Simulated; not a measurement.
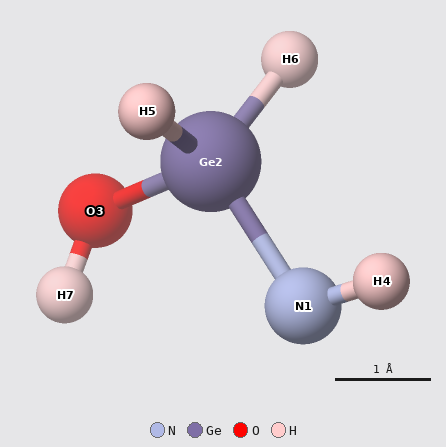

*The structure as given in the input (ball-and-stick view, seen at a tilt; atoms are numbered from 1 in the order of the input). Sticks mark near contacts.*

Bond lengths as drawn: Ge–H 1.54 Å, Ge–N 1.86 Å, Ge–O 1.77 Å, H–N 1.03 Å and H–O 0.96 Å.

# Run report: GeNH4O (charge +1), geometry relaxation

System: GeNH4O, charge +1.
Method: wB97X-V/def2-SVP, RKS.

The geometry comes from this level: PBE0-D4/def2-TZVP. Figures and captions count atoms from 1; the log counts them from 0 in places.

**Input**
```yaml
crystal:
  periodic: [false, false, false]
  atoms:
    - {symbol: "N", position_ang: [-1.180000, -0.629600, -0.704300]}
    - {symbol: Ge, position_ang: [0.091800, 0.357900, 0.227300]}
    - {symbol: O, position_ang: [1.488100, -0.708500, 0.454200]}
    - {symbol: H, position_ang: [-2.073700, -0.127300, -0.724700]}
    - {symbol: H, position_ang: [0.468500, 1.575300, -0.644200]}
    - {symbol: H, position_ang: [-0.348300, 0.758200, 1.642900]}
    - {symbol: H, position_ang: [1.614800, -1.294000, -0.296700]}
basis:
  gaussian: {orbitals: def2-SVP}
total_charge: 1
hamiltonian: {xc: {name: wB97X-V}}
relax: {}
```

Machine: 1 thread of Arm Neoverse V2, 24 GiB of memory available, shared host.

Run as:
```bash
dft run molecule.yaml --threads 1 --pin off --max-ram 3480MiB --events-out events.jsonl --progress --plain --runs-dir runs
```

**Output**
```
The last accepted step is kept in runs//last_step.txt (removed where the run ends without a failure and the disk answers)
Functional definition: wB97X-V
  name "wB97X-V"
  parameter omega = 0.3/bohr
  parameter cx = 0.167
  parameter cx1 = 0.603
  parameter cx2 = 1.194
  parameter css0 = 0.556
  parameter css1 = -0.257
  parameter cos0 = 1.219
  parameter cos1 = -1.850
  parameter b = 6.0
  parameter c = 0.01
  exchange = spin_sum(e_x_unif_sr(omega)*poly(b97_u_x, 1 - cx, cx1, cx2)) + cx*exact_x_sr(omega) + exact_x_lr(omega)
  correlation = spin_sum(e_c_pw_same_spin*poly(b97_u_same, css0, css1))
      + integral(e_c_pw_opposite_spin*poly(b97_u_opposite, cos0, cos1)) + vv10(b, c)
856 factors; integrals over basis functions are off by at most 2.7e-4 eV
226 factors; integrals over basis functions are off by at most 5.7e-7 eV
mean field evaluation 1: about -60074.2953 eV, gradient 8.8e1 eV
mean field evaluation 2: about -60058.5240 eV, gradient 1.2e2 eV
mean field evaluation 4: about -60091.2035 eV, gradient 7.9e0 eV
mean field evaluation 8: about -60091.3900 eV, gradient 4.3e-1 eV
mean field evaluation 16: about -60091.3927 eV, gradient 7.0e-3 eV
mean field -60091.39272525 eV, -2208.3179512439 hartree, gradient 7.3e-5 eV, S^2 0.000000; 0 other end points of the search recorded, 0 dependent functions left out
the calculation of the forces begins
reference -60091.39272380 eV, -2208.3179511906 hartree; 25, 25 occupied and 55, 55 virtual orbitals, 856 factors
relax step   1: F+E_penalty+E_count = -60091.39272525 eV  Δ(F+E_penalty+E_count) = +0.000e0 eV  max|allowed force component| = 2.231e0 eV/Å  Δτ_max = 0.0000 Å  (42 SCF iters, accepted)
these checks for a lower state are left out or cut short: starts, cluster_reference, orbital_swaps, neighbouring_geometries, increment
856 factors; integrals over basis functions are off by at most 2.7e-4 eV
226 factors; integrals over basis functions are off by at most 6.3e-7 eV
mean field evaluation 32: about -60091.7088 eV, gradient 1.5e-5 eV
mean field -60091.70880724 eV, -2208.3295670429 hartree, gradient 1.7e-5 eV, S^2 0.000000; 0 other end points of the search recorded, 0 dependent functions left out
[... from here on the field's lines of each further geometry are left out, up to the last ...]
relax step   2: F+E_penalty+E_count = -60091.70880724 eV  Δ(F+E_penalty+E_count) = -3.161e-1 eV  max|allowed force component| = 8.889e-1 eV/Å  Δτ_max = 0.1943 Å  (47 SCF iters, accepted)
relax step   3: F+E_penalty+E_count = -60091.96531504 eV  Δ(F+E_penalty+E_count) = -2.565e-1 eV  max|allowed force component| = 8.160e-1 eV/Å  Δτ_max = 0.1941 Å  (47 SCF iters, accepted)
relax step   4: F+E_penalty+E_count = -60092.38919004 eV  Δ(F+E_penalty+E_count) = -4.239e-1 eV  max|allowed force component| = 1.229e0 eV/Å  Δτ_max = 0.1950 Å  (40 SCF iters, accepted)
relax step   5: F+E_penalty+E_count = -60093.13782076 eV  Δ(F+E_penalty+E_count) = -7.486e-1 eV  max|allowed force component| = 2.238e0 eV/Å  Δτ_max = 0.1950 Å  (40 SCF iters, accepted)
relax step   6: F+E_penalty+E_count = -60094.45595430 eV  Δ(F+E_penalty+E_count) = -1.318e0 eV  max|allowed force component| = 3.362e0 eV/Å  Δτ_max = 0.1949 Å  (36 SCF iters, accepted)
relax step   7: F+E_penalty+E_count = -60095.95250599 eV  Δ(F+E_penalty+E_count) = -1.497e0 eV  max|allowed force component| = 2.026e0 eV/Å  Δτ_max = 0.1950 Å  (35 SCF iters, accepted)
relax step   8: F+E_penalty+E_count = -60096.40028205 eV  Δ(F+E_penalty+E_count) = -4.478e-1 eV  max|allowed force component| = 1.676e0 eV/Å  Δτ_max = 0.1941 Å  (35 SCF iters, accepted)
relax step   9: F+E_penalty+E_count = -60096.64820746 eV  Δ(F+E_penalty+E_count) = -2.479e-1 eV  max|allowed force component| = 1.027e0 eV/Å  Δτ_max = 0.1950 Å  (34 SCF iters, accepted)
relax step  10: F+E_penalty+E_count = -60096.83705094 eV  Δ(F+E_penalty+E_count) = -1.888e-1 eV  max|allowed force component| = 8.323e-1 eV/Å  Δτ_max = 0.1991 Å  (34 SCF iters, accepted)
relax step  11: F+E_penalty+E_count = -60096.96338916 eV  Δ(F+E_penalty+E_count) = -1.263e-1 eV  max|allowed force component| = 7.949e-1 eV/Å  Δτ_max = 0.2000 Å  (31 SCF iters, accepted)
relax step  12: F+E_penalty+E_count = -60097.10792719 eV  Δ(F+E_penalty+E_count) = -1.445e-1 eV  max|allowed force component| = 7.651e-1 eV/Å  Δτ_max = 0.2000 Å  (31 SCF iters, accepted)
relax step  13: F+E_penalty+E_count = -60097.14203431 eV  Δ(F+E_penalty+E_count) = -3.411e-2 eV  max|allowed force component| = 2.067e0 eV/Å  Δτ_max = 0.1956 Å  (30 SCF iters, accepted)
relax step  14: F+E_penalty+E_count = -60097.19215342 eV  Δ(F+E_penalty+E_count) = -5.012e-2 eV  max|allowed force component| = 6.030e-1 eV/Å  Δτ_max = 0.0866 Å  (32 SCF iters, accepted)
relax step  15: F+E_penalty+E_count = -60097.22326133 eV  Δ(F+E_penalty+E_count) = -3.111e-2 eV  max|allowed force component| = 2.026e-1 eV/Å  Δτ_max = 0.0610 Å  (28 SCF iters, accepted)
relax step  16: F+E_penalty+E_count = -60097.22491529 eV  Δ(F+E_penalty+E_count) = -1.654e-3 eV  max|allowed force component| = 2.069e-1 eV/Å  Δτ_max = 0.0352 Å  (27 SCF iters, accepted)
relax step  17: F+E_penalty+E_count = -60097.22666202 eV  Δ(F+E_penalty+E_count) = -1.747e-3 eV  max|allowed force component| = 1.248e-2 eV/Å  Δτ_max = 0.0105 Å  (28 SCF iters, accepted)
the calculation of the forces begins
reference -60097.22668174 eV, -2208.5323451905 hartree; 25, 25 occupied and 55, 55 virtual orbitals, 857 factors
relax step  18: F+E_penalty+E_count = -60097.22668320 eV  Δ(F+E_penalty+E_count) = -2.118e-5 eV  max|allowed force component| = 2.892e-3 eV/Å  Δτ_max = 0.0022 Å  (22 SCF iters, accepted)
```

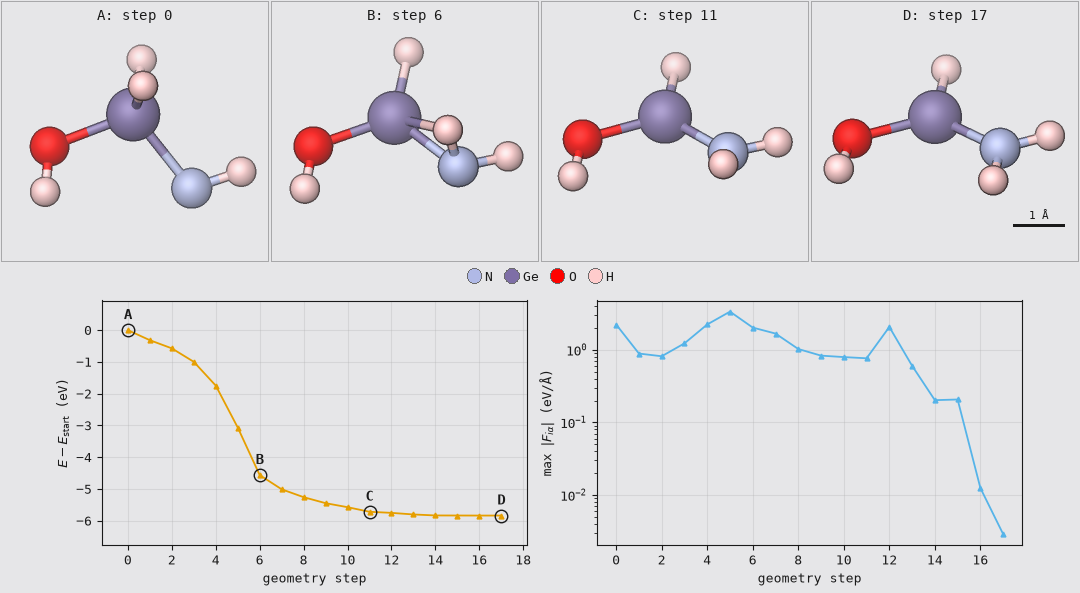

*Frames of the relaxation (ball-and-stick view, seen on its broad side) above the curves, on which the letters mark them (the first geometry is step 0 here and step 1 in the log).*

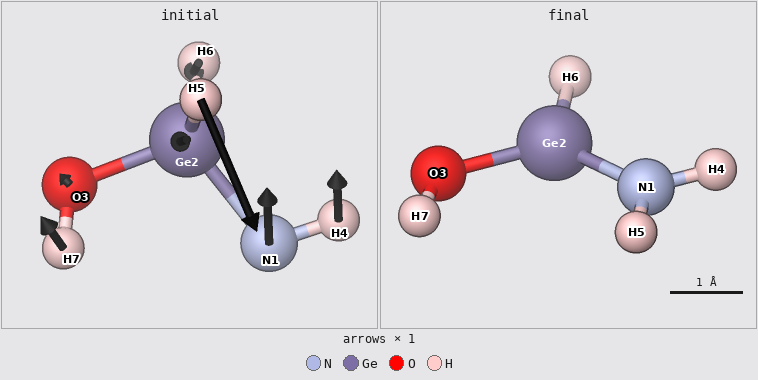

*Before (left) and after (right) the relaxation, at one scale (ball-and-stick view, seen on its broad side). The black arrows give the displacements, at true length.*

The atom that moves furthest after the best rigid fit is H5 (2.03 Å). By element the largest moves are H 2.03 Å, N 1.01 Å, Ge 0.59 Å, O 0.22 Å. Among the contacts that change: N1–H5 2.754 → 1.019 Å, Ge2–H5 1.544 → 2.457 Å, N1–Ge2 1.860 → 1.734 Å, Ge2–O3 1.772 → 1.702 Å. New bonds form: N1–H5 (2.75 → 1.02 Å). Bonds break: Ge2–H5 (1.54 → 2.46 Å). Among the angles that change: N1–Ge2–O3 106.5° → 121.2°, Ge2–N1–H4 110.2° → 121.9°, Ge2–O3–H7 111.8° → 122.7°. After 17 geometry steps the energy has fallen by 5.834 eV. Largest force component: 2.2 eV/Å at the start, 0.0029 eV/Å at the end. (Atoms are counted from 1 in the order of the input.)

```
857 factors; integrals over basis functions are off by at most 1.1e-3 eV
226 factors; integrals over basis functions are off by at most 6.1e-7 eV
mean field -60097.22668320 eV, -2208.5323452443 hartree, gradient 5.7e-5 eV, S^2 0.000000; 1 other end points of the search recorded, 0 dependent functions left out
the calculation of the forces begins
reference -60097.22668174 eV, -2208.5323451905 hartree; 25, 25 occupied and 55, 55 virtual orbitals, 857 factors
Total energy: -60097.22668174 eV, -2208.5323451905 hartree
Atom 0 at    -0.878026     0.336662    -0.730925 Å, force     0.000824    -0.000552     0.002832 eV/Å
Atom 1 at     0.078106     0.024421     0.681347 Å, force    -0.000077     0.000433    -0.002892 eV/Å
Atom 2 at     1.610969    -0.706818     0.563526 Å, force    -0.000076    -0.000888    -0.001169 eV/Å
Atom 3 at    -1.797718     0.774362    -0.673743 Å, force    -0.000562    -0.000027    -0.000915 eV/Å
Atom 4 at    -0.590079     0.108808    -1.681876 Å, force     0.001020    -0.000170    -0.000107 eV/Å
Atom 5 at    -0.363660     0.367740     2.080139 Å, force     0.000299     0.000056     0.001109 eV/Å
Atom 6 at     2.001607    -0.973175    -0.283968 Å, force    -0.001428     0.001147     0.001142 eV/Å
Dipole moment:    -0.348106     0.125772    -0.384969 e Å
```

**Trajectory as extended XYZ (Å, eV, eV/Å), 18 frames, from step=1 to step=18**
```
7
Properties=species:S:1:pos:R:3:forces:R:3 step=1 energy=-60091.39272
N    -1.1800   -0.6296   -0.7043    0.2362   0.1115  -0.0653
Ge    0.0918    0.3579    0.2273    2.2307  -0.8223   1.1723
O     1.4881   -0.7085    0.4542   -1.0661   0.9069  -0.0385
H    -2.0737   -0.1273   -0.7247   -0.9300   0.2350  -0.2308
H     0.4685    1.5753   -0.6442   -0.4564   0.0137  -0.4335
H    -0.3483    0.7582    1.6429   -0.4413   0.0133  -0.1133
H     1.6148   -1.2940   -0.2967    0.4269  -0.4581  -0.2909
7
Properties=species:S:1:pos:R:3:forces:R:3 step=2 energy=-60091.70881
N    -1.2085   -0.5401   -0.6742    0.1173   0.2355  -0.2882
Ge    0.1669    0.3060    0.2917    0.8800  -0.3429   0.8594
O     1.5574   -0.7472    0.4754   -0.8889   0.4633  -0.2877
H    -2.0989   -0.0017   -0.7392   -0.1188   0.0354   0.0152
H     0.3330    1.4803   -0.7461   -0.3376  -0.3387  -0.1314
H    -0.4437    0.7325    1.6477    0.1433  -0.0498  -0.2706
H     1.7552   -1.2978   -0.3008    0.2046  -0.0027   0.1033
7
Properties=species:S:1:pos:R:3:forces:R:3 step=3 energy=-60091.96532
N    -1.1720   -0.4430   -0.7422    0.4333   0.8160  -0.1713
Ge    0.1990    0.2769    0.3655   -0.6471  -0.3975   0.6162
O     1.5552   -0.7765    0.5007   -0.0935  -0.0699  -0.5131
H    -2.1002    0.0555   -0.7259    0.3567  -0.0845   0.0289
H     0.2048    1.3558   -0.8219   -0.5008  -0.5310  -0.2095
H    -0.4444    0.7338    1.6826    0.4237   0.0408  -0.1670
H     1.8188   -1.2705   -0.3042    0.0277   0.2262   0.4158
7
Properties=species:S:1:pos:R:3:forces:R:3 step=4 energy=-60092.38919
N    -1.1204   -0.3443   -0.8269    1.2225   1.2288   0.4636
Ge    0.1849    0.2395    0.4331   -1.1416  -1.1086   0.2461
O     1.5586   -0.7853    0.5106    0.0331   0.0837  -0.3972
H    -2.0759    0.0934   -0.7315    0.5617   0.1707  -0.0811
H     0.0716    1.2198   -0.8642   -1.0213  -0.6489  -0.5439
H    -0.4043    0.7571    1.7369    0.3939   0.0930  -0.0305
H     1.8466   -1.2483   -0.3035   -0.0482   0.1811   0.3430
7
Properties=species:S:1:pos:R:3:forces:R:3 step=5 energy=-60093.13782
N    -1.0596   -0.2611   -0.8725    2.2375   1.9501   0.8172
Ge    0.1554    0.1817    0.4893   -1.2907  -1.6694   0.1705
O     1.5721   -0.7748    0.5119    0.0590   0.2775  -0.2301
H    -2.0191    0.1502   -0.7514    0.5795   0.3811  -0.0453
H    -0.0768    1.0980   -0.8986   -1.8578  -1.1971  -1.0349
H    -0.3683    0.7739    1.7768    0.3384   0.1734   0.1202
H     1.8575   -1.2358   -0.3012   -0.0659   0.0844   0.2024
7
Properties=species:S:1:pos:R:3:forces:R:3 step=6 energy=-60094.45595
N    -0.9828   -0.1708   -0.9032    2.8087   3.3619   1.0005
Ge    0.1152    0.0982    0.5513   -1.1136  -1.8069   0.1750
O     1.5895   -0.7542    0.5111    0.0583   0.3486  -0.0601
H    -1.9515    0.2085   -0.7636    0.6646   0.1647  -0.0168
H    -0.2312    0.9925   -0.9534   -2.6332  -2.2621  -1.4869
H    -0.3403    0.7848    1.8106    0.3039   0.1656   0.2644
H     1.8622   -1.2271   -0.2982   -0.0887   0.0282   0.1239
7
Properties=species:S:1:pos:R:3:forces:R:3 step=7 energy=-60095.95251
N    -0.8745   -0.0187   -0.9149   -0.4307   0.6465   1.4214
Ge    0.0792    0.0178    0.6124   -0.2592  -1.2830   0.1187
O     1.5991   -0.7397    0.5096   -0.0317   0.2790   0.2719
H    -1.9005    0.2185   -0.7520    1.4084  -0.1705  -0.3323
H    -0.3729    0.8867   -1.0357   -0.8216   0.5455  -2.0265
H    -0.3239    0.7962    1.8289    0.2314  -0.0192   0.5232
H     1.8545   -1.2287   -0.2937   -0.0966   0.0016   0.0235
7
Properties=species:S:1:pos:R:3:forces:R:3 step=8 energy=-60096.40028
N    -0.8707    0.0264   -0.8758    1.6761   0.3396   0.6646
Ge    0.0590   -0.0449    0.6599   -0.3148   0.2757  -0.3767
O     1.6062   -0.7285    0.5255    0.0315  -0.0692   0.1842
H    -1.8434    0.2212   -0.7555   -1.2603   0.1194   0.0966
H    -0.4457    0.9088   -1.2143   -0.2667  -0.2601  -0.8895
H    -0.2949    0.7736    1.8933    0.1900  -0.4544   0.2399
H     1.8506   -1.2245   -0.2786   -0.0559   0.0489   0.0809
7
Properties=species:S:1:pos:R:3:forces:R:3 step=9 energy=-60096.64821
N    -0.8413    0.0760   -0.8476   -0.7662   1.0267   0.2371
Ge    0.0751   -0.0061    0.6772   -0.0984   0.3654  -0.5193
O     1.6047   -0.7334    0.5589    0.0599  -0.0889   0.0981
H    -1.8724    0.2297   -0.7475    0.8925  -0.2263  -0.0498
H    -0.4850    0.8836   -1.4036   -0.1045  -0.7978  -0.0992
H    -0.2616    0.6949    1.9738    0.0239  -0.3417   0.2515
H     1.8418   -1.2127   -0.2567   -0.0070   0.0626   0.0816
7
Properties=species:S:1:pos:R:3:forces:R:3 step=10 energy=-60096.83705
N    -0.8485    0.1445   -0.8147    0.4904   0.8323  -0.1842
Ge    0.1009    0.0672    0.6771   -0.1759   0.0537  -0.2544
O     1.5987   -0.7358    0.5822    0.0486   0.0432  -0.0717
H    -1.8505    0.2697   -0.7318   -0.4628   0.0436   0.1972
H    -0.5223    0.7816   -1.5705    0.0757  -0.8130   0.3108
H    -0.2564    0.5955    2.0588    0.0031  -0.2463  -0.1135
H     1.8393   -1.1907   -0.2465    0.0210   0.0866   0.1157
7
Properties=species:S:1:pos:R:3:forces:R:3 step=11 energy=-60096.96339
N    -0.8666    0.1500   -0.7843    0.4427   0.7949  -0.1650
Ge    0.0873    0.0629    0.6960   -0.1820   0.0240  -0.3217
O     1.5940   -0.7169    0.5733    0.1825  -0.0197  -0.2079
H    -1.8455    0.4077   -0.6991   -0.3051   0.0804   0.0645
H    -0.4721    0.5997   -1.6368   -0.1119  -0.7457   0.5168
H    -0.2786    0.5404    2.0904   -0.0538  -0.2047  -0.1309
H     1.8428   -1.1117   -0.2850    0.0277   0.0708   0.2442
7
Properties=species:S:1:pos:R:3:forces:R:3 step=12 energy=-60097.10793
N    -0.8735    0.2081   -0.7484   -0.1838   0.6403  -0.7651
Ge    0.0856    0.0511    0.6809    0.2374  -0.0317   0.3447
O     1.6192   -0.6748    0.5660    0.1682  -0.1346  -0.2198
H    -1.8256    0.5589   -0.6488   -0.1138   0.0263  -0.0485
H    -0.5016    0.4104   -1.6941   -0.1244  -0.4851   0.5704
H    -0.3256    0.4668    2.0760   -0.0524  -0.1175  -0.0835
H     1.8827   -1.0885   -0.2771    0.0688   0.1024   0.2017
7
Properties=species:S:1:pos:R:3:forces:R:3 step=13 energy=-60097.14203
N    -0.8875    0.3149   -0.7206    0.9955  -0.2092  -1.8668
Ge    0.0966    0.0391    0.6887   -0.2659   0.0842  -0.1107
O     1.6360   -0.6777    0.5683    0.0400  -0.0933  -0.2072
H    -1.8361    0.6773   -0.6503   -0.0884   0.0848  -0.0135
H    -0.5374    0.2225   -1.7351   -0.7471   0.0897   2.0674
H    -0.3529    0.4049    2.0819    0.0231  -0.0401  -0.0162
H     1.9425   -1.0490   -0.2783    0.0428   0.0838   0.1471
7
Properties=species:S:1:pos:R:3:forces:R:3 step=14 energy=-60097.19215
N    -0.8955    0.3460   -0.7265    0.3712  -0.1718  -0.5417
Ge    0.0545    0.0437    0.6895    0.3635  -0.1921  -0.1865
O     1.5909   -0.6695    0.5174    0.1250  -0.0891   0.0991
H    -1.8372    0.7262   -0.6828   -0.1247   0.0848  -0.1038
H    -0.5353    0.1568   -1.6788   -0.3786   0.1349   0.6030
H    -0.3439    0.3750    2.1054   -0.0039  -0.0132  -0.0377
H     2.0277   -1.0463   -0.2697   -0.3526   0.2466   0.1676
7
Properties=species:S:1:pos:R:3:forces:R:3 step=15 energy=-60097.22326
N    -0.8839    0.3452   -0.7360    0.0228  -0.0080   0.2026
Ge    0.0818    0.0340    0.6762   -0.1911   0.0494  -0.0222
O     1.6167   -0.6901    0.5688    0.1200  -0.1030  -0.2006
H    -1.8186    0.7541   -0.6851    0.0721  -0.0052   0.0508
H    -0.5873    0.1320   -1.6850    0.0490  -0.0356  -0.1078
H    -0.3459    0.3589    2.0864   -0.0212   0.0240  -0.0598
H     1.9984   -1.0021   -0.2708   -0.0516   0.0785   0.1369
7
Properties=species:S:1:pos:R:3:forces:R:3 step=16 energy=-60097.22491
N    -0.8729    0.3359   -0.7299   -0.0750   0.0220   0.0248
Ge    0.0730    0.0181    0.6866    0.1210  -0.0146  -0.2069
O     1.6098   -0.7015    0.5591   -0.0201  -0.0009   0.1287
H    -1.7931    0.7716   -0.6682   -0.0115   0.0001  -0.0284
H    -0.5874    0.1105   -1.6817    0.0145  -0.0098  -0.0070
H    -0.3658    0.3716    2.0742   -0.0515   0.0201   0.1718
H     1.9977   -0.9742   -0.2855    0.0224  -0.0169  -0.0830
7
Properties=species:S:1:pos:R:3:forces:R:3 step=17 energy=-60097.22666
N    -0.8789    0.3362   -0.7308    0.0070  -0.0007  -0.0025
Ge    0.0787    0.0244    0.6804   -0.0056   0.0019   0.0020
O     1.6113   -0.7071    0.5641    0.0038  -0.0015  -0.0033
H    -1.7987    0.7734   -0.6725   -0.0008   0.0005  -0.0027
H    -0.5900    0.1110   -1.6820   -0.0035  -0.0012  -0.0040
H    -0.3636    0.3684    2.0782   -0.0019   0.0014   0.0125
H     2.0024   -0.9742   -0.2828    0.0010  -0.0004  -0.0020
7
Properties=species:S:1:pos:R:3:forces:R:3 step=18 energy=-60097.22668
N    -0.8780    0.3367   -0.7309    0.0008  -0.0006   0.0028
Ge    0.0781    0.0244    0.6813   -0.0001   0.0004  -0.0029
O     1.6110   -0.7068    0.5635   -0.0001  -0.0009  -0.0012
H    -1.7977    0.7744   -0.6737   -0.0006   0.0000  -0.0009
H    -0.5901    0.1088   -1.6819    0.0010  -0.0002  -0.0001
H    -0.3637    0.3677    2.0801    0.0003   0.0001   0.0011
H     2.0016   -0.9732   -0.2840   -0.0014   0.0011   0.0011
```

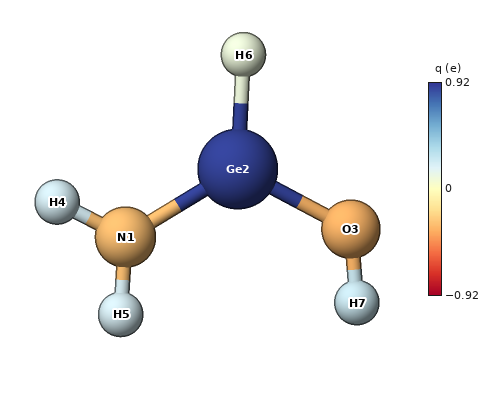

*Mulliken charges, as the colour of each atom (ball-and-stick view, seen on its broad side; atoms are numbered from 1 in the order of the input).*

By element: N −0.30, Ge +0.88, O −0.33 and H +0.10 to +0.25 e.

**Results in brief**

| quantity | value |
| --- | --- |
| outcome | converged |
| total energy | −2208.532345 hartree |
| basis functions | 80 |
| largest force | 0.003 eV/Å |
| SCF solution under orbital rotations | stable |
| wall time | 2.2 min |
| peak memory | 0.21 GiB |
